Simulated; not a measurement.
# Alloy of GaN and ScN (15 of 48 Ga sites exchanged), 96 atoms with displaced atoms

How much do forces and the gap depend on the functional when the atoms are displaced? Levels: PBEsol, HSE06 and r²SCAN.

Method: density functional theory, PAW datasets, plane waves.

**1. The system as built**

96 atoms (15 Sc, 33 Ga, 48 N); a = 10.037 Å, b = 11.589 Å, c = 9.903 Å, α = 90.00°, β = 90.00°, γ = 90.00°. All atoms were shaken off their sites by about 0.05 Å along each axis.

The runs, in order: (2) PBEsol single point at the single k point (¼, ¼, ¼), on 1 × data-centre GPU with 4 threads; (3) HSE06 single point at the single k point (¼, ¼, ¼), on 1 × data-centre GPU with 4 threads; (4) r²SCAN single point at the single k point (¼, ¼, ¼), on 1 × data-centre GPU with 4 threads.

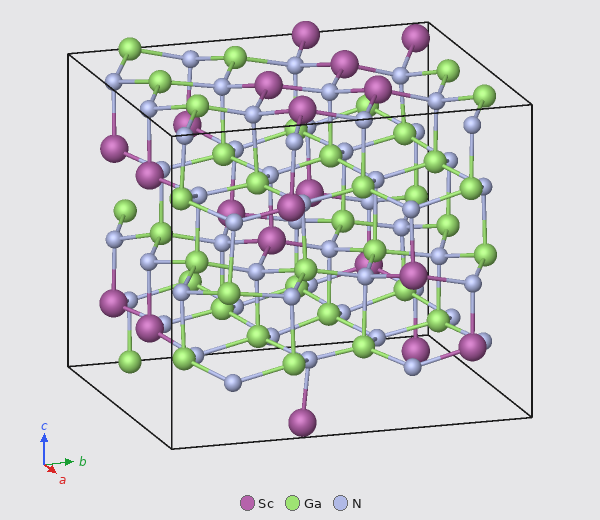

Start, viewed slightly off an axis; scandium pink, gallium green, nitrogen light blue. Atoms on faces are repeated.

**2. Single point with PBEsol**

Input file in.yaml:

```yaml
crystal:
  lattice:
    - [10.036727, 0.000000, 0.000000]
    - [0.000000, 11.589414, 0.000000]
    - [0.000000, 0.000000, 9.902505]
  atoms:
    - { symbol: Sc, position: [0.165150, 0.078911, 0.238119] }
    - { symbol: Sc, position: [0.173258, 0.078715, 0.734511] }
    - { symbol: Sc, position: [0.996086, 0.332456, 0.738403] }
    - { symbol: Sc, position: [0.492053, 0.085212, 0.243547] }
    - { symbol: Sc, position: [0.498579, 0.083335, 0.734352] }
    - { symbol: Sc, position: [0.002966, 0.834018, 0.242284] }
    - { symbol: Sc, position: [0.161500, 0.406330, 0.491268] }
    - { symbol: Sc, position: [0.000613, 0.670919, 0.487067] }
    - { symbol: Sc, position: [0.005008, 0.658683, 0.995027] }
    - { symbol: Sc, position: [0.506611, 0.419836, 0.495003] }
    - { symbol: Sc, position: [0.492306, 0.415289, 0.987854] }
    - { symbol: Sc, position: [0.340749, 0.669821, 0.988809] }
    - { symbol: Sc, position: [0.161660, 0.918861, 0.999693] }
    - { symbol: Sc, position: [0.829338, 0.411921, 0.998145] }
    - { symbol: Sc, position: [0.669059, 0.667999, 0.994748] }
    - { symbol: Ga, position: [0.997051, 0.339987, 0.236870] }
    - { symbol: Ga, position: [0.331461, 0.332598, 0.239514] }
    - { symbol: Ga, position: [0.343115, 0.333143, 0.735355] }
    - { symbol: Ga, position: [0.165101, 0.586871, 0.239896] }
    - { symbol: Ga, position: [0.165768, 0.585312, 0.742544] }
    - { symbol: Ga, position: [0.001197, 0.830650, 0.749656] }
    - { symbol: Ga, position: [0.832454, 0.082632, 0.236724] }
    - { symbol: Ga, position: [0.824371, 0.076419, 0.746701] }
    - { symbol: Ga, position: [0.668545, 0.335485, 0.239382] }
    - { symbol: Ga, position: [0.661595, 0.335172, 0.727619] }
    - { symbol: Ga, position: [0.498914, 0.580213, 0.240784] }
    - { symbol: Ga, position: [0.499141, 0.585721, 0.745899] }
    - { symbol: Ga, position: [0.333594, 0.839578, 0.249259] }
    - { symbol: Ga, position: [0.326106, 0.840511, 0.745751] }
    - { symbol: Ga, position: [0.833592, 0.580417, 0.224807] }
    - { symbol: Ga, position: [0.833735, 0.579067, 0.735794] }
    - { symbol: Ga, position: [0.671518, 0.834400, 0.239599] }
    - { symbol: Ga, position: [0.656807, 0.830109, 0.744467] }
    - { symbol: Ga, position: [0.998623, 0.159349, 0.481578] }
    - { symbol: Ga, position: [0.005029, 0.170556, 0.999666] }
    - { symbol: Ga, position: [0.325123, 0.165475, 0.495021] }
    - { symbol: Ga, position: [0.330745, 0.160484, 0.982047] }
    - { symbol: Ga, position: [0.171821, 0.414969, 0.991840] }
    - { symbol: Ga, position: [0.657841, 0.168204, 0.491233] }
    - { symbol: Ga, position: [0.668754, 0.167088, 0.993070] }
    - { symbol: Ga, position: [0.336723, 0.666242, 0.486658] }
    - { symbol: Ga, position: [0.165107, 0.918993, 0.494526] }
    - { symbol: Ga, position: [0.830575, 0.420677, 0.486487] }
    - { symbol: Ga, position: [0.667766, 0.659394, 0.480266] }
    - { symbol: Ga, position: [0.499398, 0.911200, 0.491149] }
    - { symbol: Ga, position: [0.496636, 0.912392, 0.984209] }
    - { symbol: Ga, position: [0.829598, 0.919738, 0.483486] }
    - { symbol: Ga, position: [0.833617, 0.916170, 0.991963] }
    - { symbol: N, position: [0.999156, 0.169976, 0.194323] }
    - { symbol: N, position: [0.995497, 0.174593, 0.706392] }
    - { symbol: N, position: [0.331391, 0.170228, 0.206121] }
    - { symbol: N, position: [0.334361, 0.163052, 0.700928] }
    - { symbol: N, position: [0.155680, 0.419063, 0.191094] }
    - { symbol: N, position: [0.165055, 0.415858, 0.695511] }
    - { symbol: N, position: [0.996340, 0.669751, 0.193500] }
    - { symbol: N, position: [0.997388, 0.665075, 0.698562] }
    - { symbol: N, position: [0.668043, 0.161003, 0.195011] }
    - { symbol: N, position: [0.663806, 0.171143, 0.705136] }
    - { symbol: N, position: [0.508948, 0.416471, 0.188111] }
    - { symbol: N, position: [0.505366, 0.414975, 0.704176] }
    - { symbol: N, position: [0.338941, 0.663041, 0.193598] }
    - { symbol: N, position: [0.337842, 0.670150, 0.709422] }
    - { symbol: N, position: [0.164717, 0.916177, 0.199225] }
    - { symbol: N, position: [0.164873, 0.918577, 0.700648] }
    - { symbol: N, position: [0.832451, 0.428500, 0.198375] }
    - { symbol: N, position: [0.832925, 0.410621, 0.700177] }
    - { symbol: N, position: [0.655289, 0.668978, 0.197553] }
    - { symbol: N, position: [0.664275, 0.662816, 0.705546] }
    - { symbol: N, position: [0.500699, 0.920374, 0.196324] }
    - { symbol: N, position: [0.497997, 0.914611, 0.697010] }
    - { symbol: N, position: [0.839852, 0.910827, 0.210244] }
    - { symbol: N, position: [0.827632, 0.914700, 0.701158] }
    - { symbol: N, position: [0.166931, 0.081260, 0.442234] }
    - { symbol: N, position: [0.155425, 0.082126, 0.943152] }
    - { symbol: N, position: [0.995108, 0.334044, 0.452532] }
    - { symbol: N, position: [0.003561, 0.339389, 0.949558] }
    - { symbol: N, position: [0.495375, 0.081452, 0.457047] }
    - { symbol: N, position: [0.499374, 0.080340, 0.947136] }
    - { symbol: N, position: [0.334513, 0.332189, 0.450091] }
    - { symbol: N, position: [0.330790, 0.332367, 0.948053] }
    - { symbol: N, position: [0.168490, 0.586147, 0.452386] }
    - { symbol: N, position: [0.158640, 0.584899, 0.945373] }
    - { symbol: N, position: [0.997127, 0.836863, 0.443744] }
    - { symbol: N, position: [0.993193, 0.836154, 0.949751] }
    - { symbol: N, position: [0.822991, 0.078257, 0.447021] }
    - { symbol: N, position: [0.834496, 0.083591, 0.949457] }
    - { symbol: N, position: [0.661004, 0.332762, 0.443658] }
    - { symbol: N, position: [0.667787, 0.321579, 0.949212] }
    - { symbol: N, position: [0.497782, 0.582520, 0.448283] }
    - { symbol: N, position: [0.496864, 0.583355, 0.949645] }
    - { symbol: N, position: [0.329232, 0.830956, 0.447763] }
    - { symbol: N, position: [0.329391, 0.828128, 0.933044] }
    - { symbol: N, position: [0.828643, 0.587400, 0.447355] }
    - { symbol: N, position: [0.837530, 0.580011, 0.950766] }
    - { symbol: N, position: [0.671290, 0.837098, 0.445221] }
    - { symbol: N, position: [0.666729, 0.830547, 0.940626] }
  symmetry: { detect: false }
kpoints:
  mp_grid: { grid: [1, 1, 1], shift: [0.25, 0.25, 0.25] }
hamiltonian:
  xc: pbesol
scf:
  occupations: { method: fermi_dirac, width: 0.01 }
output:
  forces: true
  eigenvalues: true
  stress: true
  populations: true
  eigenstates: { kpoints: [[0.25, 0.25, 0.25]], e_range: [-6.0, 6.0], localisation: true }
```

What it wrote:

```text
Pseudopotentials: kind: paw
Functional definition: PBEsol
  exchange = pbesol_x
  correlation = pbesol_c
Crystal: 96 atoms, lattice volume = 1151.857 Å³
Basis set: ecut = 420 eV, 22571 PW (Γ), exchange–correlation on 144×160×144 points (8 copies of the dense FFT grid, shifted against one another)
Bands: 513, of which v1, the nominal top of the filled ones, is band 417 counted from 1 (416 counted from 0)
Symmetry: 1 space group operations
k-points: 1
Non-local potential: Sc, projectors of the file, l = 0: 3, l = 1: 2, l = 2: 3, l = 3: 1
Non-local potential: Ga, projectors of the file, l = 0: 2, l = 1: 2, l = 2: 3, l = 3: 1
Non-local potential: N, projectors of the file, l = 0: 2, l = 1: 2, l = 2: 1
PAW form: soft (Blöchl's): semilocal exchange-correlation on the pseudo side does not see the compensation charge
PAW frozen core: Sc, regenerated for the run's functional, and the local potential with it (the file was generated under x = pbe(κ = 0.804, μ = 0.2195149727645171), c = pbe(β = 0.06672455060314922))
PAW frozen core: Ga, regenerated for the run's functional, and the local potential with it (the file was generated under x = pbe(κ = 0.804, μ = 0.2195149727645171), c = pbe(β = 0.06672455060314922))
PAW frozen core: N, regenerated for the run's functional, and the local potential with it (the file was generated under x = pbe(κ = 0.804, μ = 0.2195149727645171), c = pbe(β = 0.06672455060314922))
PAW one-centre angular grid: Sc, 590 points (default); XC on 64 Gauss nodes
PAW one-centre angular grid: Ga, 590 points (default); XC on 64 Gauss nodes
PAW one-centre angular grid: N, 110 points (default); XC on 64 Gauss nodes
Initial density: superposition of atomic densities (neutral atoms: chi_scale 0, normalization atom), corrected by the library's trained network
Initial wavefunctions: pseudopotential atomic-orbital guess
Functional: x = pbesol(κ = 0.804, μ = 0.12345679012345678), c = pbesol(β = 0.046)
SCF iter   1: F=—  HF=-173436.292568 eV  |F-HF|=—  |Δ(HF+E_count)|=         —  Δρ=1.15e-2  dr2=1.52e0  ethr=1.77e-3  ⟨swp⟩=7.0  Hψ=1944  notcnv=0  defer=81
preconditioner: auto → Resta (q_TF=auto, 2.585 Å⁻¹)  ε∞=4.7  [insulator: Δε(μ)=2.595 eV  Ē_g=16.076 eV  σ=0.010 eV  W_gap=1.00  n_scr=344 (ndim 8)  ℏωp=31.0 eV  f_vac=0.009  D(μ)=0.00/eV (n_scr^D=0)  ε∞_Penn≈4.7]
SCF iter   2: F=—  HF=-173435.881446 eV  |F-HF|=—  |Δ(HF+E_count)|=   4.11e-1  Δρ=2.61e-3  dr2=8.34e-2  ethr=1.82e-4  ⟨swp⟩=2.0  Hψ=728  notcnv=0  defer=91
[... 5 lines of SCF cycles left out ...]
SCF iter   8: F=—  HF=-173435.865207 eV  |F-HF|=—  |Δ(HF+E_count)|=   1.16e-6  Δρ=6.81e-6  dr2=5.32e-7  ethr=1.09e-9  ⟨swp⟩=2.0  Hψ=772  notcnv=0  defer=91
SCF iter   9: F=-173435.865208 eV  HF=-173435.865208 eV  |F-HF|=2.68e-8  |Δ(HF+E_count)|=   2.37e-7  Δρ=2.62e-6  dr2=8.59e-8  ethr=1.20e-11  ⟨swp⟩=12.0  Hψ=2247  notcnv=0
SCF 1 converged in 9 iterations: F = -173435.865208 eV  dr2 = 8.59e-8
NSCF: frozen V_eff on 1 k-points
SCF converged after 9 iterations
Free energy (F): -173435.865208 eV
Harris-Foulkes:  -173435.865208 eV  (|F-HF|=2.68e-8)
Internal energy: -173435.865208 eV  (E = F + TS)
E sigma→0 (E₀):  -173435.865208 eV
Fermi energy:    10.809931 eV
--- Per-component energies (eV) ---
  E_band       = -2224.457192
  E_kinetic    = 14101.886569
  E_local      = -80249.364056  (includes V_loc(G=0)·N_el)
  E_nonlocal   = 17638.279407
  E_hartree    = 35148.914929
  E_xc         = -6684.252532
  E_vxc        = -7523.790527  (∫ρ·V_xc dr)
  E_paw        = -84346.461684  (= ΣΔE_a)
  E_vpaw       = -16489.313780  (= ΣTr[D̂ρ^β])
  E_aug_tail   = 0.001074  (compensation charges beyond the density's cutoff)
  E_ewald      = -69076.631303
  E_core_change = 31.762387  (= ΣΔE_core)
  E_smearing   = -0.000000  (= −TS)
  E_closure    = 0.000000  (closes the sum)
  Σ components = -173435.865208   (vs F -173435.865208, Δ=0.00e0)
--- Forces (eV/Å), atoms counted from 1 ---
  atom   1  Sc     0.06833510     2.14711631    -0.07685620
  atom   2  Sc    -3.40783350     2.73560553     0.83254999
  atom   3  Sc     1.34030257     0.85823662     1.29781277
  atom   4  Sc     1.78842096     0.05153296     0.18879023
  atom   5  Sc     1.27493530    -0.59931739     0.45609597
  atom   6  Sc     0.03145002    -0.82404469     0.19719247
  atom   7  Sc     1.70822368     2.73807399     0.07710887
  atom   8  Sc    -0.24716637    -0.53068744     0.63695445
  atom   9  Sc    -2.59023916     2.24604501    -1.16435441
  atom  10  Sc    -2.18756181    -0.61626069     0.02970704
  atom  11  Sc     2.50154380    -0.34409398    -1.04920537
  atom  12  Sc    -2.20129428    -1.21320198    -0.18644870
  atom  13  Sc     0.84475048    -1.26624545    -1.94941723
  atom  14  Sc     0.16746046     0.09036540    -1.95090891
  atom  15  Sc    -0.11562422    -1.29686646    -1.13141789
  atom  16  Ga    -0.50134136    -0.79906042     0.85357977
  atom  17  Ga     0.06586828     0.47908564     0.74122475
  atom  18  Ga    -1.83988773     0.00181505     0.97313279
  atom  19  Ga     0.43079395    -0.28998032     0.88423258
  atom  20  Ga     0.48709035    -0.55052023     0.30135710
  atom  21  Ga    -1.15687342     0.28580459     0.03382001
  atom  22  Ga    -0.24763376     0.05327501     0.89337414
  atom  23  Ga     1.12355396     1.21710184     0.32374036
  atom  24  Ga     0.15423147    -0.94384809     0.32103963
  atom  25  Ga     2.04238466    -0.90091105     2.38949350
  atom  26  Ga    -0.13773103     0.06199110     0.52331581
  atom  27  Ga     0.15165547    -0.02748786     0.72328475
  atom  28  Ga     0.61722029    -1.08816775    -0.27993957
  atom  29  Ga     1.18065475    -1.26122333    -0.78593308
  atom  30  Ga    -0.54371347     2.83871694     1.59797598
  atom  31  Ga    -0.45212205     0.09312170     1.32083188
  atom  32  Ga    -1.09256779     0.09601069     0.97533568
  atom  33  Ga     1.09894784    -0.15431038    -0.23874845
  atom  34  Ga    -1.44516003     0.86384209     1.83705263
  atom  35  Ga    -1.10030219     0.68127144    -1.24702749
  atom  36  Ga     1.11990608     0.55271623     0.06067479
  atom  37  Ga    -0.12700330     0.74309076     0.84631284
  atom  38  Ga    -1.04178705     0.43785336    -0.41096466
  atom  39  Ga     1.03492859    -0.34599827     0.87957383
  atom  40  Ga    -0.19537761    -1.00722012     0.31237557
  atom  41  Ga    -0.61583933    -0.16992020     1.46385092
  atom  42  Ga    -0.44858522    -0.93041484     0.38593525
  atom  43  Ga    -0.14869234    -0.57758766     0.87569335
  atom  44  Ga    -0.93904230     1.75445554     1.41499482
  atom  45  Ga     0.39513187     0.15182142     0.91976318
  atom  46  Ga     0.22632810     0.26411303     0.94233271
  atom  47  Ga     0.49062985    -0.66784057     1.86582131
  atom  48  Ga    -0.63514000     0.38869281     0.32411473
  atom  49  N     -1.47094673     0.83727550     0.59237392
  atom  50  N     -0.74434263    -4.69010100    -2.23009409
  atom  51  N     -1.12139632     1.65167675    -1.82752782
  atom  52  N     -0.09415514     3.38660609    -1.48577904
  atom  53  N      1.81384920     0.35351470     0.52363886
  atom  54  N      2.39064087     0.99559534     0.34342278
  atom  55  N      0.29155444    -2.28568352     1.96552309
  atom  56  N      0.25343487     0.34698995     0.29972289
  atom  57  N      0.96274187     1.68506372    -0.04889311
  atom  58  N      1.56585848     0.37457527    -1.80415391
  atom  59  N     -1.24782267     0.11888944     2.11211363
  atom  60  N     -1.09542222     1.14248627     0.03857014
  atom  61  N     -1.00069929     0.71833903     1.37637446
  atom  62  N     -0.89967052    -0.20041435    -1.65693559
  atom  63  N      2.69306360    -1.06656359    -0.00880550
  atom  64  N     -0.51519767    -3.54014777    -1.38420471
  atom  65  N     -0.15173781    -3.15362861     1.39143138
  atom  66  N     -3.19895735     2.47889159    -1.56144446
  atom  67  N      1.43171095    -0.16153731     0.95821011
  atom  68  N      0.37814073     0.05818125    -1.32490832
  atom  69  N     -0.25909759    -2.63690361    -0.93682905
  atom  70  N     -0.42536900    -1.87454240    -1.02290792
  atom  71  N     -3.03861779     2.26497655    -2.16734596
  atom  72  N      0.25910905    -0.48717265    -1.10459841
  atom  73  N     -0.28711371    -0.06950078     1.55333086
  atom  74  N      1.43938094     1.44926621     0.86275146
  atom  75  N     -2.55342184    -1.91396379    -1.63925081
  atom  76  N      0.97475240    -1.50958611     0.60140943
  atom  77  N     -0.40384570    -0.11506219     0.11947101
  atom  78  N     -0.37080404    -0.06851329     0.45122862
  atom  79  N      0.66661782    -1.95255786    -1.07655905
  atom  80  N     -1.80121797    -2.14716423    -1.11422421
  atom  81  N      1.49731424    -0.14231474    -1.51873468
  atom  82  N      3.78020342    -3.07670221    -1.14893257
  atom  83  N      0.57965994     1.99135404     1.23149632
  atom  84  N     -0.26695555     0.03117256    -0.25281742
  atom  85  N      0.79740868     1.59186849    -1.07592225
  atom  86  N      0.03272573    -0.33106800    -0.08286285
  atom  87  N      2.83261844    -1.22464349    -0.80017723
  atom  88  N     -0.98725773     0.38716499    -1.02940741
  atom  89  N      0.35023120     2.31568229    -1.10345720
  atom  90  N      1.64652850    -0.41913953    -1.35526386
  atom  91  N      0.21779382     0.70371362    -0.47440921
  atom  92  N      1.00901858     3.25012946     1.14353899
  atom  93  N     -0.30677714    -1.82012434    -1.13209972
  atom  94  N     -1.00757844    -0.27779609    -1.09200497
  atom  95  N     -1.24915046    -1.25300653    -0.73298065
  atom  96  N     -0.29286623     2.85794223     0.39975707
  max |Σ_I F_I| component: 1.65e-4 eV/Å
--- Stress (GPa, compression-positive) ---
        3.845513      -0.810423      -0.435697
       -0.810423       4.503107       0.031640
       -0.435697       0.031640       5.174855
  P = ⅓ Tr σ = 4.5078 GPa (45.078 kbar)
--- Band table (eV) ---
  k-point 0: bands = [... 405 lower levels ..., "8.9519", "8.9838", "9.0229", "9.0358", "9.0708", "9.1068", "9.1640", "9.1985", "9.2287", "9.2654", "9.3485", "9.4758", "12.1440", "12.7745", "12.8514", "12.9076", "12.9518", "13.0408", "13.0919", "13.1328", "13.1649", "13.2260", "13.2827", "13.3180", ... 84 higher levels ...]
--- Löwdin populations: 96 sites ---
  site symbol       q [e]
     0     Sc     10.0348
     1     Sc     10.0278
     2     Sc     10.0706
     3     Sc      9.9789
     4     Sc     10.0018
     5     Sc     10.1069
     6     Sc     10.0289
     7     Sc      9.9837
     8     Sc     10.1028
     9     Sc      9.9857
    10     Sc     10.0194
    11     Sc     10.0458
    12     Sc     10.0547
    13     Sc     10.0448
    14     Sc     10.0222
    15     Ga     12.2966
    16     Ga     12.3570
    17     Ga     12.3473
    18     Ga     12.3782
    19     Ga     12.3501
    20     Ga     12.3180
    21     Ga     12.3006
    22     Ga     12.3088
    23     Ga     12.3180
    24     Ga     12.3229
    25     Ga     12.3232
    26     Ga     12.3219
    27     Ga     12.3602
    28     Ga     12.3180
    29     Ga     12.3449
    30     Ga     12.3372
    31     Ga     12.3052
    32     Ga     12.2804
    33     Ga     12.3423
    34     Ga     12.3354
    35     Ga     12.3639
    36     Ga     12.3829
    37     Ga     12.3265
    38     Ga     12.3074
    39     Ga     12.3216
    40     Ga     12.2914
    41     Ga     12.3208
    42     Ga     12.3181
    43     Ga     12.2872
    44     Ga     12.2958
    45     Ga     12.3456
    46     Ga     12.2819
    47     Ga     12.3240
    48      N      5.7297
    49      N      5.7041
    50      N      5.7242
    51      N      5.7102
    52      N      5.7210
    53      N      5.7218
    54      N      5.7187
    55      N      5.7307
    56      N      5.7267
    57      N      5.7125
    58      N      5.7124
    59      N      5.7373
    60      N      5.7187
    61      N      5.7265
    62      N      5.7163
    63      N      5.7155
    64      N      5.7199
    65      N      5.7150
    66      N      5.7141
    67      N      5.7247
    68      N      5.7160
    69      N      5.7325
    70      N      5.6969
    71      N      5.7118
    72      N      5.7195
    73      N      5.7266
    74      N      5.7144
    75      N      5.7392
    76      N      5.7425
    77      N      5.7347
    78      N      5.7374
    79      N      5.7147
    80      N      5.7478
    81      N      5.7175
    82      N      5.7198
    83      N      5.7637
    84      N      5.7053
    85      N      5.7170
    86      N      5.7090
    87      N      5.7646
    88      N      5.7216
    89      N      5.7340
    90      N      5.7132
    91      N      5.7464
    92      N      5.7388
    93      N      5.7398
    94      N      5.7115
    95      N      5.7183
  spilling = 0.002403 (of n_electrons = 834.000000)
```

Wall time 12 s (1 × data-centre GPU with 4 threads, shared host); peak host memory 1.9 GiB.

At the single k point (¼, ¼, ¼) the filled levels end at 9.476 eV and the empty ones begin at 12.144 eV, a spacing of 2.67 eV.

Frontier states and how far they spread:

```tsv
level (eV)	spin	filling	atoms sharing it	main element	its share	largest atom
-0.37	both	2.00	40.5	N	0.82	–
-0.31	both	2.00	25.6	N	0.82	N50 (0.14)
-0.28	both	2.00	28.0	N	0.83	N50 (0.11)
-0.25	both	2.00	33.1	N	0.83	–
-0.21	both	2.00	19.9	N	0.83	N88 (0.17)
-0.13	both	2.00	27.5	N	0.84	N62 (0.10)
0.00	both	2.00	26.9	N	0.85	–
2.67	both	0.00	82.9	N	0.55	–
```

Forces on the displaced atoms, rms: Sc 2.46, Ga 1.58, N 2.60 eV/Å; the largest is 5.25 eV/Å.

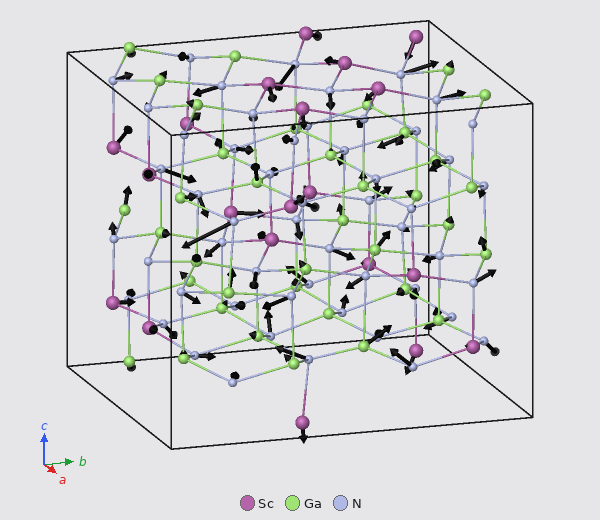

Forces as black arrows, 0.34 Å for 1 eV/Å.

(Continued in part 2 of 3.)
